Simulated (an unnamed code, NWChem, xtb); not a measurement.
## A small benchmark: dipole moment

10 molecules of light elements (H to F); the dipole moment in D, computed less measured. Shapes, held fixed at every level: PBE0-D4/def2-TZVP. No vibrational averaging. Dipoles are compared by magnitude; molecules under 1 D, whose direction can flip, are left out. Programs: unnamed code, NWChem 7.3.0, xtb 6.7.1. Measured values: NIST CCCBDB.

Levels: A = GFN1-xTB; B = HF/def2-SVP; C = B3LYP/6-31G* (Cartesian functions); D = B3LYP-D4/def2-TZVPP.

```json
{"molecule": "HF (SMILES F)", "measured": "1.82", "A": "+0.57", "B": "+0.17", "C": "+0.02", "D": "+0.03"}
{"molecule": "H2CO (formaldehyde)", "measured": "2.33", "A": "+0.95", "B": "+0.40", "C": "-0.19", "D": "-0.02"}
{"molecule": "CHFO (formyl fluoride)", "measured": "2.02", "A": "+0.77", "B": "+0.44", "C": "-0.05", "D": "+0.07"}
{"molecule": "C2H2O (SMILES C=C=O)", "measured": "1.42", "A": "+0.88", "B": "+0.26", "C": "-0.01", "D": "+0.03"}
{"molecule": "CH2F2 (difluoromethane)", "measured": "1.97", "A": "+0.44", "B": "+0.30", "C": "-0.28", "D": "-0.10"}
{"molecule": "CH3F (fluoromethane)", "measured": "1.85", "A": "+0.36", "B": "+0.29", "C": "-0.16", "D": "-0.05"}
{"molecule": "C2H5F (SMILES CCF)", "measured": "1.96", "A": "+0.38", "B": "+0.20", "C": "-0.26", "D": "-0.09"}
{"molecule": "C3H3NO (oxazole)", "measured": "1.50", "A": "+0.20", "B": "+0.02", "C": "+0.05", "D": "+0.06"}
{"molecule": "C2H7N (SMILES CNC)", "measured": "1.03", "A": "+0.50", "B": "+0.06", "C": "-0.04", "D": "-0.10"}
{"molecule": "C3H6O (acetone)", "measured": "2.88", "A": "+1.22", "B": "+0.40", "C": "-0.09", "D": "+0.11"}
```

Q: Sum up the errors.

A: 
```tsv
level	kind	mean error	mean absolute error	worst case
GFN1-xTB	semi-empirical	+0.627	0.627	C3H6O
HF/def2-SVP	Hartree–Fock	+0.254	0.254	CHFO
B3LYP/6-31G* (Cartesian functions)	global hybrid	-0.101	0.115	CH2F2
B3LYP-D4/def2-TZVPP	global hybrid	-0.006	0.066	C3H6O
```

On this set B3LYP-D4/def2-TZVPP has the smallest mean absolute error and GFN1-xTB the largest. GFN1-xTB is too high in 10 of 10; HF/def2-SVP is too high in 10 of 10; B3LYP/6-31G* (Cartesian functions) is too low in 8 of 10. The levels differ in basis as well as in method. The set is small.

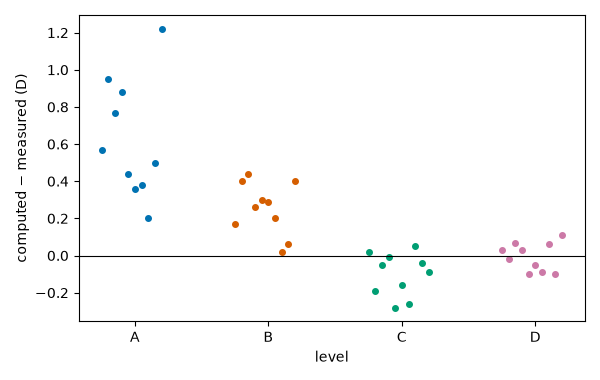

Errors of each level, one point a molecule.

Wall-clock times: B3LYP-D4/def2-TZVPP single point in the unnamed code (10 runs, 2 to 10 atoms), 0.25 to 4.8 s each on 2 to 4 threads; PBE0-D4/def2-TZVP vibrational analysis in the unnamed code (10 runs, 2 to 10 atoms), 1.2 s to 2.3 min each on 2 to 4 threads. They ran on various AMD EPYC, Arm Neoverse and Intel Xeon processors (where recorded). Some hosts were shared, and the unnamed code was a development build.
